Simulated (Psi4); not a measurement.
# r2SCAN/6-311+G(d,p) run of BCl3 (boron trichloride)

Aim: the vertical ionisation energy of BCl3 (boron trichloride) at r2SCAN/6-311+G**, from 2 runs. 

The results are computed with Psi4 1.11.

1 further run of the same task is left out (it didn't finish).

## Step 1: The system as given

The species is BCl3 (4 atoms), meant as a singlet with charge 0. As SMILES, `ClB(Cl)Cl`. The coordinates come from a PBE0-D4/def2-TZVP relaxation.

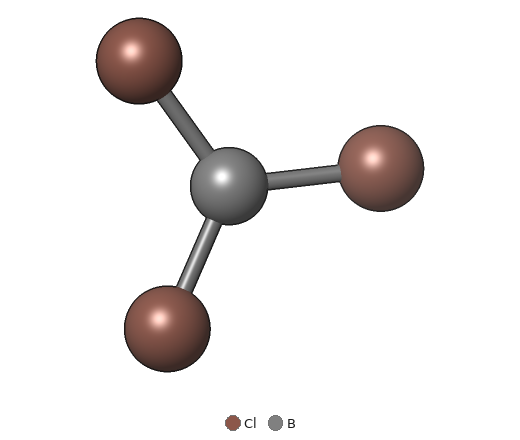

The structure, seen from a chosen angle (chlorine brown, boron grey).

## Step 2: Energy and gradient at r2SCAN/6-311+G(d,p)

The input, calc.py:

```python
import psi4

psi4.set_memory(2200000000)
psi4.set_num_threads(1)
psi4.set_output_file('run.log', False)

geom = psi4.geometry("""
Cl    -0.257920     0.516440     1.638340
B      0.000000     0.000000    -0.000010
Cl     0.942010    -1.423060    -0.324000
Cl    -0.684100     0.906610    -1.314320
units angstrom
symmetry c1
""")

psi4.set_options({
    'puream': True,
    'e_convergence': 1e-09,
    'd_convergence': 1e-08,
    'scf_type': 'pk',
    'dft_radial_points': 99,
    'dft_spherical_points': 590,
})

E, wfn = psi4.gradient('r2scan/6-311+G**', molecule=geom, return_wfn=True)
psi4.oeprop(wfn, 'DIPOLE', 'LOWDIN_CHARGES', 'MULLIKEN_CHARGES', title='R2SCAN')
print('gradient / Eh bohr^-1')
print(E.np.round(6))
print(f'energy = {wfn.energy():.10f} Eh')
for k, v in sorted(psi4.core.scalar_variables().items()):
    print(f'{k:45s} {v:18.10f}')
```

Started as:

```bash
$ python calc.py
```

run.log:

```text
[...]
  Running in c1 symmetry.
[...]
  Nuclear repulsion =  230.173161754506793
[...]
  Multiplicity = 1
[...]
  Nalpha       = 28
  Nbeta        = 28
[...]
    Number of basis functions: 112
[...]
   @RKS iter   1: -1405.40428093704759    5.61385e-02   4.17552e-03 DIIS/ADIIS
[...]
   @RKS iter  10: -1405.50367666400530   -3.18323e-12   3.05741e-10 DIIS
[...]
    Orbital Energies [Eh]
    ---------------------
    Doubly Occupied:
       1A   -101.239334     2A   -101.239332     3A   -101.239331
       4A     -9.400701     5A     -9.400699     6A     -9.400671
       7A     -7.145059     8A     -7.145056     9A     -7.145056
      10A     -7.139573    11A     -7.139571    12A     -7.139570
      13A     -7.137333    14A     -7.137330    15A     -7.137329
      16A     -6.779831    17A     -0.866308    18A     -0.815700
      19A     -0.815695    20A     -0.508771    21A     -0.437577
      22A     -0.437575    23A     -0.391163    24A     -0.331801
      25A     -0.331798    26A     -0.328127    27A     -0.328124
      28A     -0.297281
[...]
  @RKS Final Energy: -1405.50367666400530
   => Energetics <=
    Nuclear Repulsion Energy =            230.1731617545067934
    One-Electron Energy =               -2397.3906457674061130
    Two-Electron Energy =                 850.4564532597474908
    DFT Exchange-Correlation Energy =     -88.7426459108534402
    Empirical Dispersion Energy =           0.0000000000000000
    VV10 Nonlocal Energy =                  0.0000000000000000
    Total Energy =                      -1405.5036766640052974
[...]
  -Total Gradient:
     Atom            X                  Y                   Z
    ------   -----------------  -----------------  -----------------
       1        0.000668910908    -0.001337493868    -0.004220146578
       2       -0.000002866175     0.000005034271    -0.000007012763
       3       -0.002420305010     0.003655714569     0.000831588083
       4        0.001758513195    -0.002328266772     0.003411520151
[...]
 Multipole Moments:
 ------------------------------------------------------------------------------------
     Multipole            Electronic (a.u.)      Nuclear  (a.u.)        Total (a.u.)
 ------------------------------------------------------------------------------------
 L = 1.  Multiply by 2.5417464519 to convert [e a0] to [Debye]
 Dipole X            :         -0.0000206           -0.0000020           -0.0000226
 Dipole Y            :          0.0000356           -0.0000020            0.0000336
 Dipole Z            :         -0.0000589            0.0000100           -0.0000488
 Magnitude           :                                                    0.0000634
[...]
  Mulliken Charges: (a.u.)
   Center  Symbol    Alpha    Beta     Spin     Total
       1    CL     8.43648  8.43648  0.00000  0.12703
       2     B     2.69056  2.69056  0.00000 -0.38113
       3    CL     8.43648  8.43648  0.00000  0.12703
       4    CL     8.43647  8.43647  0.00000  0.12706
   Total alpha = 28.00000, Total beta = 28.00000, Total charge = -0.00000
  Lowdin Charges: (a.u.)
   Center  Symbol    Alpha    Beta     Spin     Total
       1    CL     8.37253  8.37253  0.00000  0.25494
       2     B     2.88243  2.88243  0.00000 -0.76485
[...]
```

On the terminal:

```text
gradient / Eh bohr^-1
[[ 6.690e-04 -1.337e-03 -4.220e-03]
 [-3.000e-06  5.000e-06 -7.000e-06]
 [-2.420e-03  3.656e-03  8.320e-04]
 [ 1.759e-03 -2.328e-03  3.412e-03]]
energy = -1405.5036766640 Eh
CURRENT ENERGY                                  -1405.5036766640
CURRENT REFERENCE ENERGY                        -1405.5036766640
DD SOLVATION ENERGY                                 0.0000000000
DFT FUNCTIONAL TOTAL ENERGY                     -1405.5036766640
DFT TOTAL ENERGY                                -1405.5036766640
DFT VV10 ENERGY                                     0.0000000000
DFT XC ENERGY                                     -88.7426459109
GRID ELECTRONS ALPHA                               28.0000001551
GRID ELECTRONS BETA                                28.0000001551
GRID ELECTRONS TOTAL                               56.0000003102
NUCLEAR REPULSION ENERGY                          230.1731617545
ONE-ELECTRON ENERGY                             -2397.3906457674
PCM POLARIZATION ENERGY                             0.0000000000
PE ENERGY                                           0.0000000000
SCF ITERATION ENERGY                            -1405.5036766640
SCF ITERATIONS                                     10.0000000000
SCF TOTAL ENERGY                                -1405.5036766640
TWO-ELECTRON ENERGY                               850.4564532597
XC GRID RADIAL POINTS                              99.0000000000
XC GRID SPHERICAL POINTS                          590.0000000000
XC GRID TOTAL POINTS                           226668.0000000000
```

Wall time 45 s (1 thread of Intel Xeon Platinum 8259CL at 2.50GHz (Skylake/Cascade Lake), shared host); peak memory 0.85 GiB.

## Step 3: The doublet cation

The input, job.inp:

```
memory 2200 mb

molecule system {
  1 2
  Cl
  B 1 1.737073
  Cl 2 1.737081 1 119.99953
  Cl 2 1.737051 1 119.99901 3 179.99938
  units angstrom
  symmetry c1
  no_reorient
  no_com
}

set reference uks
set puream true
set e_convergence 1e-09
set d_convergence 1e-08
set scf_type pk
set dft_radial_points 99
set dft_spherical_points 590
set maxiter 100

E, wfn = gradient('r2scan/6-311+G**', return_wfn=True)
```

Started as:

```bash
$ psi4 -n 1 job.inp job.out
```

job.out:

```text
[...]
  Running in c1 symmetry.
[...]
  Nuclear repulsion =  230.173186418441333
[...]
  Multiplicity = 2
[...]
  Nalpha       = 28
  Nbeta        = 27
[...]
    Number of basis functions: 112
[...]
   @UKS iter   1: -1405.04523056148287    4.15189e-01   3.07026e-03 ADIIS/DIIS
[...]
   @UKS iter  12: -1405.09477413977675   -4.32010e-12   3.23187e-09 DIIS
[...]
   @S^2 Observed:                7.527827775E-01
[...]
    Orbital Energies [Eh]
    ---------------------
    Alpha Occupied:
       1A   -101.503511     2A   -101.503509     3A   -101.503508
       4A     -9.661039     5A     -9.661038     6A     -9.661010
       7A     -7.404658     8A     -7.404656     9A     -7.404655
      10A     -7.404056    11A     -7.404055    12A     -7.404054
      13A     -7.397786    14A     -7.397785    15A     -7.397785
      16A     -7.013094    17A     -1.115127    18A     -1.067101
      19A     -1.067098    20A     -0.745752    21A     -0.678214
      22A     -0.678212    23A     -0.622276    24A     -0.584825
      25A     -0.584823    26A     -0.562725    27A     -0.562723
      28A     -0.557196
    Alpha Virtual:
[...]
  @UKS Final Energy: -1405.09477413977675
   => Energetics <=
    Nuclear Repulsion Energy =            230.1731864184413325
    One-Electron Energy =               -2383.3659274069282219
    Two-Electron Energy =                 836.4746661831550227
    DFT Exchange-Correlation Energy =     -88.3766993344447371
    Empirical Dispersion Energy =           0.0000000000000000
    VV10 Nonlocal Energy =                  0.0000000000000000
    Total Energy =                      -1405.0947741397767459
[...]
 Multipole Moments:
 ------------------------------------------------------------------------------------
     Multipole            Electronic (a.u.)      Nuclear  (a.u.)        Total (a.u.)
 ------------------------------------------------------------------------------------
 L = 1.  Multiply by 2.5417464519 to convert [e a0] to [Debye]
 Dipole X            :         -0.0000054            0.0000033           -0.0000022
 Dipole Y            :          0.0000254           -0.0000036            0.0000218
 Dipole Z            :          0.0000101           -0.0000091            0.0000010
 Magnitude           :                                                    0.0000219
[...]
  -Total Gradient:
     Atom            X                  Y                   Z
    ------   -----------------  -----------------  -----------------
       1        0.000000212259    -0.000004144474    -0.004299383396
       2       -0.000000679702     0.000006134351     0.000003462250
       3        0.000000213963    -0.003734525360     0.002159650359
       4        0.000000254490     0.003725310829     0.002128156050
[...]
```

Run time: 63 s. Hardware: 1 thread of Intel Xeon Platinum 8259CL at 2.50GHz (Skylake/Cascade Lake), shared host; peak memory 0.84 GiB.

## Step 4: Results

Level: r2SCAN/6-311+G**.

| quantity | value |
| --- | --- |
| singlet BCl3: total energy | -1405.50368 Eh |
| singlet BCl3: dipole moment | 0.00 D |
| singlet BCl3: HOMO energy | -8.09 eV |
| singlet BCl3: LUMO energy | -2.38 eV |
| singlet BCl3: HOMO–LUMO gap | 5.71 eV |
| singlet BCl3: largest force on an atom | 0.231 eV/Å |
| doublet cation: total energy | -1405.09477 Eh |
| doublet cation: HOMO energy (highest over α and β) | -15.09 eV |
| doublet cation: LUMO energy (lowest over α and β) | -14.17 eV |
| doublet cation: ⟨S²⟩ | 0.753 |
| doublet cation: largest force on an atom | 0.222 eV/Å |
| vertical ionisation energy (to the doublet cation) | 11.127 eV |

What this shows: The vertical ionisation energy comes to 11.13 eV (1074 kJ/mol). The negative HOMO energy of the first species, 8.09 eV, lies 3.04 eV below that difference. Mulliken charges (singlet BCl3) run from -0.38 on B2 to +0.13 on Cl4; in a basis this large or diffuse they mean little.
